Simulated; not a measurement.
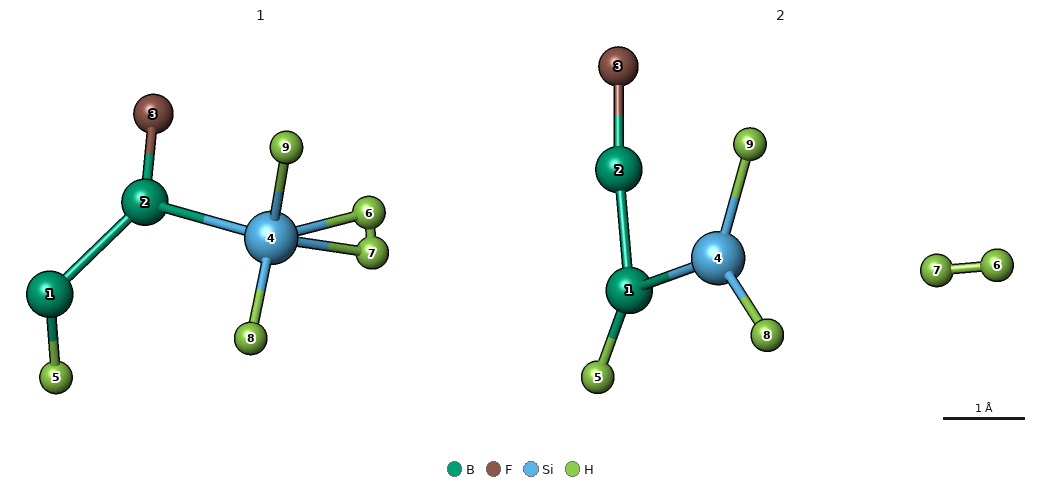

Two geometries of B₂SiH₅F, drawn at one scale. One is the start of a relaxation, the other its converged end. The picture is a ball-and-stick view, seen from a free direction.

Computed with RKS PBE-D4/def2-SVP. Settings: force threshold 0.03 eV/Å; at most 250 steps.

Q: Which geometry has the lower energy?

A: Structure 2 is the relaxed one. The energy falls by 7.062 eV in 23 accepted moves (24 points after the start). The largest force component goes from 17 to 0.017 eV/Å. The line search rejected the trial step at point 14 of the run, counted from 0. The forces were under the threshold at step 18 (counted from 0), but the run went on from there. The largest move after the best rigid fit is that of H6, 1.51 Å. Largest moves by element: H 1.51 Å, Si 0.98 Å, F 0.94 Å, B 0.76 Å. Near-neighbour distances that change, for instance: Si4–H6 1.420 → 3.658 Å, Si4–H7 1.489 → 3.045 Å, B1–Si4 3.063 → 1.880 Å, B2–Si4 2.072 → 2.483 Å. New bonds form: B1–Si4 (3.06 → 1.88 Å). Bonds break: Si4–H6 (1.42 → 3.66 Å), Si4–H7 (1.49 → 3.04 Å). Bond angles that change, for instance: B1–B2–F3 131.9° → 172.3°, B2–B1–H5 121.0° → 139.1°. Cost: 32 s on 2 threads of Arm Neoverse V1, on a shared host.
